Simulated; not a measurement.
## Molecular dynamics, with input and output: AlNH$_{2}$F$_{2}$ (part 1 of 2)

- system: AlNH$_{2}$F$_{2}$
- method: RKS B3LYP-D4/def2-SVP

It belongs to a series of runs on one base structure; here: dynamics from the start.

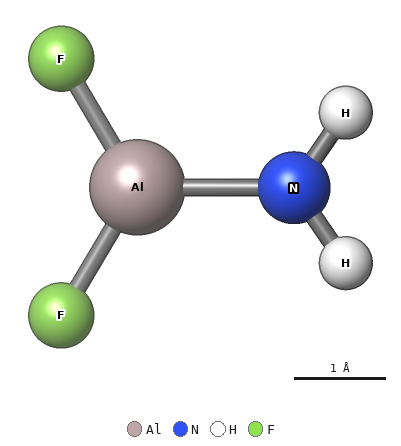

The structure as given in the input (ball-and-stick view, seen on its broad side). Sticks mark near contacts.

## The input
```yaml
crystal:
  periodic: [false, false, false]
  atoms:
    - { symbol: Al, position_ang: [0.0, 0.0, 0.069793] }
    - { symbol: "N", position_ang: [0.0, -1.0e-06, 1.821388] }
    - { symbol: H, position_ang: [-0.831476, -0.068473, 2.398903] }
    - { symbol: H, position_ang: [0.831476, 0.068473, 2.398903] }
    - { symbol: F, position_ang: [1.417718, 0.115463, -0.779494] }
    - { symbol: F, position_ang: [-1.417718, -0.115463, -0.779494] }
basis:
  gaussian: { orbitals: def2-SVP }
hamiltonian:
  xc: b3lyp
  dispersion: d4
md:
  timestep: 0.5
  n_steps: 150
  ensemble: nvt_nose_hoover
  temperature: 500.0
  initial_velocities: maxwell_boltzmann
  seed: 245236
```

Machine: 1 thread of Arm Neoverse V1, 24 GiB of memory available, shared host.

Run as:
```bash
dft run input.yaml --threads 1 --pin off --max-ram 2048MiB --backend cpu --events-out ev --progress --plain --runs-dir out
```

## What the program printed
```
Engine: dft, aarch64-unknown-linux-gnu
Functional definition: B3LYP
  parameter a0 = 0.2
  parameter ax = 0.72
  parameter ac = 0.81
  exchange = (1 - a0 - ax)*slater_x + ax*b88_x + a0*exact_x
  correlation = (1 - ac)*vwn_rpa_c + ac*lyp_c
703 factors; integrals over basis functions are off by at most 4.7e-4 eV
mean field evaluation 1: about -13541.3866 eV, gradient 7.4e1 eV
mean field evaluation 2: about -13524.2259 eV, gradient 1.1e2 eV
mean field evaluation 4: about -13551.1643 eV, gradient 7.2e0 eV
mean field evaluation 8: about -13551.2652 eV, gradient 1.0e-2 eV
mean field -13551.26522987 eV, -497.9998118201 hartree, gradient 3.5e-5 eV, S^2 0.000000; 0 other end points of the search recorded, 0 dependent functions left out
the calculation of the forces begins
reference -13551.26545492 eV, -497.9998200908 hartree; 20, 20 occupied and 50, 50 virtual orbitals, 703 factors
md step     0: t =     0.00 fs  T =   500.0 K  F+E_penalty+E_count = -13551.40395900 eV  E_kin = 0.258520 eV  conserved = -13551.14543901 eV  (24 SCF iters)
these checks for a lower state are left out or cut short: starts, cluster_reference, orbital_swaps, neighbouring_geometries, increment
703 factors; integrals over basis functions are off by at most 4.7e-4 eV
mean field evaluation 16: about -13551.2478 eV, gradient 2.3e-3 eV
mean field -13551.26168238 eV, -497.9996814524 hartree, gradient 5.8e-6 eV, S^2 0.000000; 0 other end points of the search recorded, 0 dependent functions left out
the calculation of the forces begins
reference -13551.26190738 eV, -497.9996897210 hartree; 20, 20 occupied and 50, 50 virtual orbitals, 703 factors
md step     1: t =     0.50 fs  T =   493.4 K  F+E_penalty+E_count = -13551.40044737 eV  E_kin = 0.255094 eV  conserved = -13551.14535322 eV  (27 SCF iters, 3 dispersion substeps)
[... from here on the SCF iterations and repeated set-up lines of each step are left out, up to the last step ...]
md step     2: t =     1.00 fs  T =   476.1 K  F+E_penalty+E_count = -13551.39127487 eV  E_kin = 0.246157 eV  conserved = -13551.14511838 eV  (27 SCF iters, 3 dispersion substeps)
md step     3: t =     1.50 fs  T =   454.9 K  F+E_penalty+E_count = -13551.38005618 eV  E_kin = 0.235213 eV  conserved = -13551.14484400 eV  (27 SCF iters, 3 dispersion substeps)
md step     4: t =     2.00 fs  T =   437.7 K  F+E_penalty+E_count = -13551.37097944 eV  E_kin = 0.226303 eV  conserved = -13551.14467934 eV  (27 SCF iters, 3 dispersion substeps)
md step     5: t =     2.50 fs  T =   429.1 K  F+E_penalty+E_count = -13551.36656737 eV  E_kin = 0.221860 eV  conserved = -13551.14471343 eV  (27 SCF iters, 3 dispersion substeps)
md step     6: t =     3.00 fs  T =   428.3 K  F+E_penalty+E_count = -13551.36635144 eV  E_kin = 0.221452 eV  conserved = -13551.14491000 eV  (26 SCF iters, 3 dispersion substeps)
md step     7: t =     3.50 fs  T =   429.9 K  F+E_penalty+E_count = -13551.36739415 eV  E_kin = 0.222270 eV  conserved = -13551.14514072 eV  (27 SCF iters, 3 dispersion substeps)
md step     8: t =     4.00 fs  T =   427.3 K  F+E_penalty+E_count = -13551.36619067 eV  E_kin = 0.220935 eV  conserved = -13551.14528024 eV  (26 SCF iters, 3 dispersion substeps)
md step     9: t =     4.50 fs  T =   416.5 K  F+E_penalty+E_count = -13551.36057519 eV  E_kin = 0.215333 eV  conserved = -13551.14527571 eV  (27 SCF iters, 3 dispersion substeps)
md step    10: t =     5.00 fs  T =   397.4 K  F+E_penalty+E_count = -13551.35057949 eV  E_kin = 0.205473 eV  conserved = -13551.14515062 eV  (28 SCF iters, 3 dispersion substeps)
md step    11: t =     5.50 fs  T =   373.7 K  F+E_penalty+E_count = -13551.33812818 eV  E_kin = 0.193216 eV  conserved = -13551.14496850 eV  (27 SCF iters, 3 dispersion substeps)
md step    12: t =     6.00 fs  T =   350.7 K  F+E_penalty+E_count = -13551.32607639 eV  E_kin = 0.181350 eV  conserved = -13551.14479670 eV  (27 SCF iters, 3 dispersion substeps)
md step    13: t =     6.50 fs  T =   333.7 K  F+E_penalty+E_count = -13551.31714312 eV  E_kin = 0.172542 eV  conserved = -13551.14468744 eV  (27 SCF iters, 3 dispersion substeps)
md step    14: t =     7.00 fs  T =   325.9 K  F+E_penalty+E_count = -13551.31305902 eV  E_kin = 0.168491 eV  conserved = -13551.14467229 eV  (27 SCF iters, 3 dispersion substeps)
md step    15: t =     7.50 fs  T =   327.7 K  F+E_penalty+E_count = -13551.31404579 eV  E_kin = 0.169411 eV  conserved = -13551.14476004 eV  (27 SCF iters, 3 dispersion substeps)
md step    16: t =     8.00 fs  T =   336.3 K  F+E_penalty+E_count = -13551.31867843 eV  E_kin = 0.173895 eV  conserved = -13551.14493266 eV  (28 SCF iters, 3 dispersion substeps)
md step    17: t =     8.50 fs  T =   346.6 K  F+E_penalty+E_count = -13551.32419288 eV  E_kin = 0.179228 eV  conserved = -13551.14514150 eV  (24 SCF iters, 3 dispersion substeps)
md step    18: t =     9.00 fs  T =   352.3 K  F+E_penalty+E_count = -13551.32728163 eV  E_kin = 0.182178 eV  conserved = -13551.14531170 eV  (27 SCF iters, 3 dispersion substeps)
md step    19: t =     9.50 fs  T =   348.4 K  F+E_penalty+E_count = -13551.32528080 eV  E_kin = 0.180158 eV  conserved = -13551.14536410 eV  (27 SCF iters, 3 dispersion substeps)
md step    20: t =    10.00 fs  T =   333.4 K  F+E_penalty+E_count = -13551.31738529 eV  E_kin = 0.172406 eV  conserved = -13551.14525617 eV  (27 SCF iters, 3 dispersion substeps)
md step    21: t =    10.50 fs  T =   310.5 K  F+E_penalty+E_count = -13551.30526306 eV  E_kin = 0.160553 eV  conserved = -13551.14502329 eV  (27 SCF iters, 3 dispersion substeps)
md step    22: t =    11.00 fs  T =   286.3 K  F+E_penalty+E_count = -13551.29247380 eV  E_kin = 0.148042 eV  conserved = -13551.14478171 eV  (27 SCF iters, 3 dispersion substeps)
md step    23: t =    11.50 fs  T =   267.7 K  F+E_penalty+E_count = -13551.28269514 eV  E_kin = 0.138416 eV  conserved = -13551.14466662 eV  (27 SCF iters, 3 dispersion substeps)
md step    24: t =    12.00 fs  T =   258.0 K  F+E_penalty+E_count = -13551.27769704 eV  E_kin = 0.133384 eV  conserved = -13551.14473851 eV  (27 SCF iters, 3 dispersion substeps)
md step    25: t =    12.50 fs  T =   255.2 K  F+E_penalty+E_count = -13551.27642938 eV  E_kin = 0.131956 eV  conserved = -13551.14493947 eV  (28 SCF iters, 3 dispersion substeps)
md step    26: t =    13.00 fs  T =   253.8 K  F+E_penalty+E_count = -13551.27585978 eV  E_kin = 0.131229 eV  conserved = -13551.14514096 eV  (28 SCF iters, 3 dispersion substeps)
md step    27: t =    13.50 fs  T =   248.0 K  F+E_penalty+E_count = -13551.27288615 eV  E_kin = 0.128208 eV  conserved = -13551.14523409 eV  (28 SCF iters, 3 dispersion substeps)
md step    28: t =    14.00 fs  T =   234.9 K  F+E_penalty+E_count = -13551.26601023 eV  E_kin = 0.121430 eV  conserved = -13551.14518456 eV  (28 SCF iters, 3 dispersion substeps)
md step    29: t =    14.50 fs  T =   215.7 K  F+E_penalty+E_count = -13551.25592056 eV  E_kin = 0.111544 eV  conserved = -13551.14502816 eV  (28 SCF iters, 3 dispersion substeps)
md step    30: t =    15.00 fs  T =   195.1 K  F+E_penalty+E_count = -13551.24499321 eV  E_kin = 0.100856 eV  conserved = -13551.14483526 eV  (21 SCF iters, 3 dispersion substeps)
md step    31: t =    15.50 fs  T =   178.5 K  F+E_penalty+E_count = -13551.23621634 eV  E_kin = 0.092282 eV  conserved = -13551.14467730 eV  (22 SCF iters, 3 dispersion substeps)
md step    32: t =    16.00 fs  T =   170.7 K  F+E_penalty+E_count = -13551.23205973 eV  E_kin = 0.088241 eV  conserved = -13551.14460709 eV  (21 SCF iters, 3 dispersion substeps)
md step    33: t =    16.50 fs  T =   173.7 K  F+E_penalty+E_count = -13551.23362330 eV  E_kin = 0.089810 eV  conserved = -13551.14464930 eV  (21 SCF iters, 3 dispersion substeps)
md step    34: t =    17.00 fs  T =   186.3 K  F+E_penalty+E_count = -13551.24023911 eV  E_kin = 0.096332 eV  conserved = -13551.14479553 eV  (22 SCF iters, 3 dispersion substeps)
md step    35: t =    17.50 fs  T =   204.2 K  F+E_penalty+E_count = -13551.24961405 eV  E_kin = 0.105561 eV  conserved = -13551.14500275 eV  (22 SCF iters, 3 dispersion substeps)
md step    36: t =    18.00 fs  T =   221.2 K  F+E_penalty+E_count = -13551.25852969 eV  E_kin = 0.114350 eV  conserved = -13551.14519863 eV  (24 SCF iters, 3 dispersion substeps)
md step    37: t =    18.50 fs  T =   231.7 K  F+E_penalty+E_count = -13551.26399135 eV  E_kin = 0.119786 eV  conserved = -13551.14530047 eV  (28 SCF iters, 3 dispersion substeps)
md step    38: t =    19.00 fs  T =   232.9 K  F+E_penalty+E_count = -13551.26450549 eV  E_kin = 0.120432 eV  conserved = -13551.14525105 eV  (28 SCF iters, 3 dispersion substeps)
md step    39: t =    19.50 fs  T =   226.5 K  F+E_penalty+E_count = -13551.26091756 eV  E_kin = 0.117118 eV  conserved = -13551.14506192 eV  (28 SCF iters, 3 dispersion substeps)
md step    40: t =    20.00 fs  T =   218.0 K  F+E_penalty+E_count = -13551.25617552 eV  E_kin = 0.112692 eV  conserved = -13551.14483085 eV  (28 SCF iters, 3 dispersion substeps)
md step    41: t =    20.50 fs  T =   213.8 K  F+E_penalty+E_count = -13551.25380873 eV  E_kin = 0.110544 eV  conserved = -13551.14469846 eV  (22 SCF iters, 3 dispersion substeps)
md step    42: t =    21.00 fs  T =   217.7 K  F+E_penalty+E_count = -13551.25581433 eV  E_kin = 0.112583 eV  conserved = -13551.14475404 eV  (22 SCF iters, 3 dispersion substeps)
md step    43: t =    21.50 fs  T =   228.2 K  F+E_penalty+E_count = -13551.26133633 eV  E_kin = 0.117988 eV  conserved = -13551.14496674 eV  (28 SCF iters, 3 dispersion substeps)
md step    44: t =    22.00 fs  T =   239.1 K  F+E_penalty+E_count = -13551.26712513 eV  E_kin = 0.123637 eV  conserved = -13551.14520934 eV  (28 SCF iters, 3 dispersion substeps)
md step    45: t =    22.50 fs  T =   243.5 K  F+E_penalty+E_count = -13551.26943589 eV  E_kin = 0.125917 eV  conserved = -13551.14535073 eV  (28 SCF iters, 3 dispersion substeps)
md step    46: t =    23.00 fs  T =   237.2 K  F+E_penalty+E_count = -13551.26602544 eV  E_kin = 0.122638 eV  conserved = -13551.14533203 eV  (28 SCF iters, 3 dispersion substeps)
md step    47: t =    23.50 fs  T =   220.4 K  F+E_penalty+E_count = -13551.25710173 eV  E_kin = 0.113980 eV  conserved = -13551.14517792 eV  (28 SCF iters, 3 dispersion substeps)
md step    48: t =    24.00 fs  T =   197.7 K  F+E_penalty+E_count = -13551.24500051 eV  E_kin = 0.102199 eV  conserved = -13551.14496168 eV  (28 SCF iters, 3 dispersion substeps)
md step    49: t =    24.50 fs  T =   175.2 K  F+E_penalty+E_count = -13551.23307593 eV  E_kin = 0.090569 eV  conserved = -13551.14476371 eV  (21 SCF iters, 3 dispersion substeps)
md step    50: t =    25.00 fs  T =   158.9 K  F+E_penalty+E_count = -13551.22443580 eV  E_kin = 0.082136 eV  conserved = -13551.14464538 eV  (22 SCF iters, 3 dispersion substeps)
md step    51: t =    25.50 fs  T =   152.3 K  F+E_penalty+E_count = -13551.22095093 eV  E_kin = 0.078743 eV  conserved = -13551.14463860 eV  (21 SCF iters, 3 dispersion substeps)
md step    52: t =    26.00 fs  T =   155.7 K  F+E_penalty+E_count = -13551.22273143 eV  E_kin = 0.080507 eV  conserved = -13551.14474372 eV  (22 SCF iters, 3 dispersion substeps)
md step    53: t =    26.50 fs  T =   166.0 K  F+E_penalty+E_count = -13551.22812302 eV  E_kin = 0.085807 eV  conserved = -13551.14492980 eV  (22 SCF iters, 3 dispersion substeps)
md step    54: t =    27.00 fs  T =   177.6 K  F+E_penalty+E_count = -13551.23421982 eV  E_kin = 0.091801 eV  conserved = -13551.14513653 eV  (28 SCF iters, 3 dispersion substeps)
md step    55: t =    27.50 fs  T =   184.5 K  F+E_penalty+E_count = -13551.23784446 eV  E_kin = 0.095392 eV  conserved = -13551.14528326 eV  (24 SCF iters, 3 dispersion substeps)
md step    56: t =    28.00 fs  T =   182.7 K  F+E_penalty+E_count = -13551.23682268 eV  E_kin = 0.094478 eV  conserved = -13551.14529377 eV  (29 SCF iters, 3 dispersion substeps)
md step    57: t =    28.50 fs  T =   172.3 K  F+E_penalty+E_count = -13551.23113646 eV  E_kin = 0.089063 eV  conserved = -13551.14513959 eV  (28 SCF iters, 3 dispersion substeps)
md step    58: t =    29.00 fs  T =   157.8 K  F+E_penalty+E_count = -13551.22329154 eV  E_kin = 0.081588 eV  conserved = -13551.14488091 eV  (28 SCF iters, 3 dispersion substeps)
md step    59: t =    29.50 fs  T =   146.9 K  F+E_penalty+E_count = -13551.21732675 eV  E_kin = 0.075950 eV  conserved = -13551.14465998 eV  (22 SCF iters, 3 dispersion substeps)
md step    60: t =    30.00 fs  T =   145.8 K  F+E_penalty+E_count = -13551.21663278 eV  E_kin = 0.075401 eV  conserved = -13551.14461971 eV  (22 SCF iters, 3 dispersion substeps)
md step    61: t =    30.50 fs  T =   155.7 K  F+E_penalty+E_count = -13551.22181492 eV  E_kin = 0.080516 eV  conserved = -13551.14479710 eV  (22 SCF iters, 3 dispersion substeps)
md step    62: t =    31.00 fs  T =   171.5 K  F+E_penalty+E_count = -13551.23014888 eV  E_kin = 0.088680 eV  conserved = -13551.14509056 eV  (28 SCF iters, 3 dispersion substeps)
md step    63: t =    31.50 fs  T =   184.7 K  F+E_penalty+E_count = -13551.23709543 eV  E_kin = 0.095518 eV  conserved = -13551.14533633 eV  (28 SCF iters, 3 dispersion substeps)
md step    64: t =    32.00 fs  T =   188.1 K  F+E_penalty+E_count = -13551.23877437 eV  E_kin = 0.097262 eV  conserved = -13551.14541822 eV  (28 SCF iters, 3 dispersion substeps)
md step    65: t =    32.50 fs  T =   178.9 K  F+E_penalty+E_count = -13551.23378043 eV  E_kin = 0.092514 eV  conserved = -13551.14531993 eV  (28 SCF iters, 3 dispersion substeps)
md step    66: t =    33.00 fs  T =   159.8 K  F+E_penalty+E_count = -13551.22351025 eV  E_kin = 0.082599 eV  conserved = -13551.14510510 eV  (28 SCF iters, 3 dispersion substeps)
md step    67: t =    33.50 fs  T =   136.7 K  F+E_penalty+E_count = -13551.21123507 eV  E_kin = 0.070686 eV  conserved = -13551.14486751 eV  (28 SCF iters, 3 dispersion substeps)
md step    68: t =    34.00 fs  T =   116.8 K  F+E_penalty+E_count = -13551.20065013 eV  E_kin = 0.060388 eV  conserved = -13551.14469022 eV  (22 SCF iters, 3 dispersion substeps)
md step    69: t =    34.50 fs  T =   105.3 K  F+E_penalty+E_count = -13551.19454796 eV  E_kin = 0.054449 eV  conserved = -13551.14462477 eV  (22 SCF iters, 3 dispersion substeps)
md step    70: t =    35.00 fs  T =   104.3 K  F+E_penalty+E_count = -13551.19397381 eV  E_kin = 0.053910 eV  conserved = -13551.14468499 eV  (22 SCF iters, 3 dispersion substeps)
md step    71: t =    35.50 fs  T =   111.9 K  F+E_penalty+E_count = -13551.19799080 eV  E_kin = 0.057865 eV  conserved = -13551.14484721 eV  (22 SCF iters, 3 dispersion substeps)
md step    72: t =    36.00 fs  T =   123.5 K  F+E_penalty+E_count = -13551.20406176 eV  E_kin = 0.063841 eV  conserved = -13551.14505336 eV  (28 SCF iters, 3 dispersion substeps)
md step    73: t =    36.50 fs  T =   132.9 K  F+E_penalty+E_count = -13551.20898885 eV  E_kin = 0.068726 eV  conserved = -13551.14521970 eV  (28 SCF iters, 3 dispersion substeps)
md step    74: t =    37.00 fs  T =   135.5 K  F+E_penalty+E_count = -13551.21024366 eV  E_kin = 0.070074 eV  conserved = -13551.14525973 eV  (24 SCF iters, 3 dispersion substeps)
md step    75: t =    37.50 fs  T =   130.3 K  F+E_penalty+E_count = -13551.20729551 eV  E_kin = 0.067393 eV  conserved = -13551.14512723 eV  (28 SCF iters, 3 dispersion substeps)
md step    76: t =    38.00 fs  T =   121.4 K  F+E_penalty+E_count = -13551.20226600 eV  E_kin = 0.062757 eV  conserved = -13551.14486401 eV  (28 SCF iters, 3 dispersion substeps)
md step    77: t =    38.50 fs  T =   116.2 K  F+E_penalty+E_count = -13551.19922271 eV  E_kin = 0.060095 eV  conserved = -13551.14460738 eV  (23 SCF iters, 3 dispersion substeps)
md step    78: t =    39.00 fs  T =   122.2 K  F+E_penalty+E_count = -13551.20207054 eV  E_kin = 0.063161 eV  conserved = -13551.14451796 eV  (22 SCF iters, 3 dispersion substeps)
md step    79: t =    39.50 fs  T =   141.7 K  F+E_penalty+E_count = -13551.21215061 eV  E_kin = 0.073241 eV  conserved = -13551.14466254 eV  (22 SCF iters, 3 dispersion substeps)
md step    80: t =    40.00 fs  T =   170.6 K  F+E_penalty+E_count = -13551.22725302 eV  E_kin = 0.088223 eV  conserved = -13551.14495771 eV  (28 SCF iters, 3 dispersion substeps)
md step    81: t =    40.50 fs  T =   200.7 K  F+E_penalty+E_count = -13551.24284705 eV  E_kin = 0.103751 eV  conserved = -13551.14523478 eV  (27 SCF iters, 3 dispersion substeps)
md step    82: t =    41.00 fs  T =   223.6 K  F+E_penalty+E_count = -13551.25460252 eV  E_kin = 0.115626 eV  conserved = -13551.14536026 eV  (28 SCF iters, 3 dispersion substeps)
md step    83: t =    41.50 fs  T =   235.6 K  F+E_penalty+E_count = -13551.26044695 eV  E_kin = 0.121795 eV  conserved = -13551.14530484 eV  (27 SCF iters, 3 dispersion substeps)
md step    84: t =    42.00 fs  T =   237.7 K  F+E_penalty+E_count = -13551.26109274 eV  E_kin = 0.122897 eV  conserved = -13551.14512872 eV  (27 SCF iters, 3 dispersion substeps)
md step    85: t =    42.50 fs  T =   234.9 K  F+E_penalty+E_count = -13551.25918194 eV  E_kin = 0.121474 eV  conserved = -13551.14492586 eV  (27 SCF iters, 3 dispersion substeps)
md step    86: t =    43.00 fs  T =   233.2 K  F+E_penalty+E_count = -13551.25785267 eV  E_kin = 0.120579 eV  conserved = -13551.14477621 eV  (27 SCF iters, 3 dispersion substeps)
md step    87: t =    43.50 fs  T =   237.0 K  F+E_penalty+E_count = -13551.25946823 eV  E_kin = 0.122537 eV  conserved = -13551.14472426 eV  (27 SCF iters, 3 dispersion substeps)
md step    88: t =    44.00 fs  T =   247.9 K  F+E_penalty+E_count = -13551.26487685 eV  E_kin = 0.128195 eV  conserved = -13551.14477813 eV  (27 SCF iters, 3 dispersion substeps)
md step    89: t =    44.50 fs  T =   264.5 K  F+E_penalty+E_count = -13551.27325164 eV  E_kin = 0.136756 eV  conserved = -13551.14491630 eV  (27 SCF iters, 3 dispersion substeps)
md step    90: t =    45.00 fs  T =   282.6 K  F+E_penalty+E_count = -13551.28242314 eV  E_kin = 0.146100 eV  conserved = -13551.14509382 eV  (27 SCF iters, 3 dispersion substeps)
md step    91: t =    45.50 fs  T =   296.9 K  F+E_penalty+E_count = -13551.28960677 eV  E_kin = 0.153506 eV  conserved = -13551.14524685 eV  (27 SCF iters, 3 dispersion substeps)
md step    92: t =    46.00 fs  T =   303.0 K  F+E_penalty+E_count = -13551.29242760 eV  E_kin = 0.156662 eV  conserved = -13551.14530434 eV  (27 SCF iters, 3 dispersion substeps)
md step    93: t =    46.50 fs  T =   299.3 K  F+E_penalty+E_count = -13551.29002756 eV  E_kin = 0.154747 eV  conserved = -13551.14521621 eV  (24 SCF iters, 3 dispersion substeps)
md step    94: t =    47.00 fs  T =   288.4 K  F+E_penalty+E_count = -13551.28380168 eV  E_kin = 0.149135 eV  conserved = -13551.14499413 eV  (27 SCF iters, 3 dispersion substeps)
md step    95: t =    47.50 fs  T =   276.8 K  F+E_penalty+E_count = -13551.27716056 eV  E_kin = 0.143135 eV  conserved = -13551.14473464 eV  (27 SCF iters, 3 dispersion substeps)
md step    96: t =    48.00 fs  T =   271.8 K  F+E_penalty+E_count = -13551.27402979 eV  E_kin = 0.140530 eV  conserved = -13551.14458225 eV  (27 SCF iters, 3 dispersion substeps)
md step    97: t =    48.50 fs  T =   277.6 K  F+E_penalty+E_count = -13551.27668070 eV  E_kin = 0.143506 eV  conserved = -13551.14463474 eV  (27 SCF iters, 3 dispersion substeps)
md step    98: t =    49.00 fs  T =   292.6 K  F+E_penalty+E_count = -13551.28428911 eV  E_kin = 0.151281 eV  conserved = -13551.14486481 eV  (27 SCF iters, 3 dispersion substeps)
md step    99: t =    49.50 fs  T =   310.4 K  F+E_penalty+E_count = -13551.29334342 eV  E_kin = 0.160485 eV  conserved = -13551.14513752 eV  (27 SCF iters, 3 dispersion substeps)
md step   100: t =    50.00 fs  T =   323.1 K  F+E_penalty+E_count = -13551.29965050 eV  E_kin = 0.167070 eV  conserved = -13551.14530839 eV  (27 SCF iters, 3 dispersion substeps)
md step   101: t =    50.50 fs  T =   325.7 K  F+E_penalty+E_count = -13551.30052159 eV  E_kin = 0.168402 eV  conserved = -13551.14531123 eV  (27 SCF iters, 3 dispersion substeps)
md step   102: t =    51.00 fs  T =   317.8 K  F+E_penalty+E_count = -13551.29582976 eV  E_kin = 0.164311 eV  conserved = -13551.14517396 eV  (28 SCF iters, 3 dispersion substeps)
md step   103: t =    51.50 fs  T =   303.2 K  F+E_penalty+E_count = -13551.28764590 eV  E_kin = 0.156774 eV  conserved = -13551.14497774 eV  (27 SCF iters, 3 dispersion substeps)
md step   104: t =    52.00 fs  T =   287.7 K  F+E_penalty+E_count = -13551.27902004 eV  E_kin = 0.148753 eV  conserved = -13551.14480611 eV  (26 SCF iters, 3 dispersion substeps)
md step   105: t =    52.50 fs  T =   276.4 K  F+E_penalty+E_count = -13551.27267321 eV  E_kin = 0.142915 eV  conserved = -13551.14471438 eV  (27 SCF iters, 3 dispersion substeps)
md step   106: t =    53.00 fs  T =   272.2 K  F+E_penalty+E_count = -13551.27009442 eV  E_kin = 0.140738 eV  conserved = -13551.14472295 eV  (27 SCF iters, 3 dispersion substeps)
```

The B3LYP-D4/def2-SVP dynamics run behind this (6 atoms in its input) took 4.7 min on one thread of Arm Neoverse V1. The machine was shared, and the program was a development build.
